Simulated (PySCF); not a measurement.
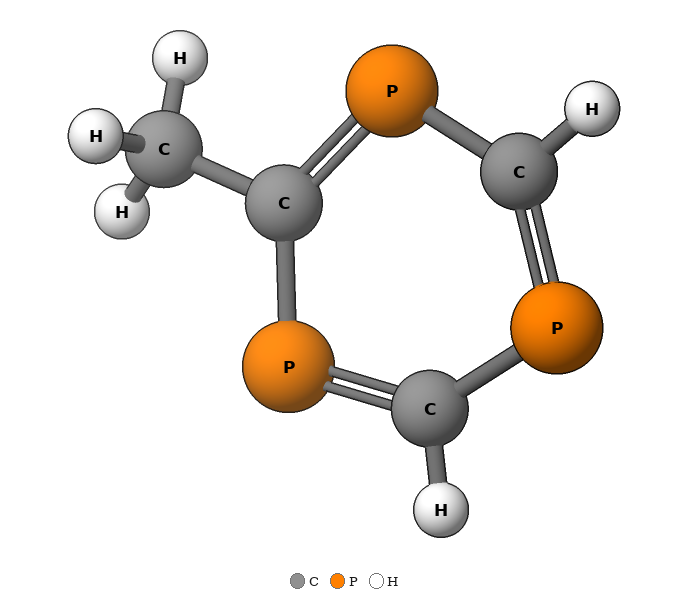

Computed geometry: GFN2-xTB optimisation. No frequency run is at hand to confirm it as a minimum. Properties computed with PBE0/def2-SVPD, gas phase (PySCF 2.14.0). Excitations: vertical, linear response.

Give the brightest of the 8 lowest singlets at this level.

Answer. 4.92 eV.

Give the HOMO–LUMO gap at this level.

Answer. 4.84 eV.

Estimate the HOMO energy (Kohn–Sham orbital).

Answer. −7.33 eV.

Estimate the dipole moment.

Answer. 0.70 D.

The geometry is semi-empirical. Around P such bond lengths and angles can be off by a tenth of an ångström or more and by several degrees, and values that hang on the shape move with them.

The TDDFT PBE0/def2-SVPD run behind this (12 atoms in its input) needed 85 s of wall time on one thread (processor not recorded).
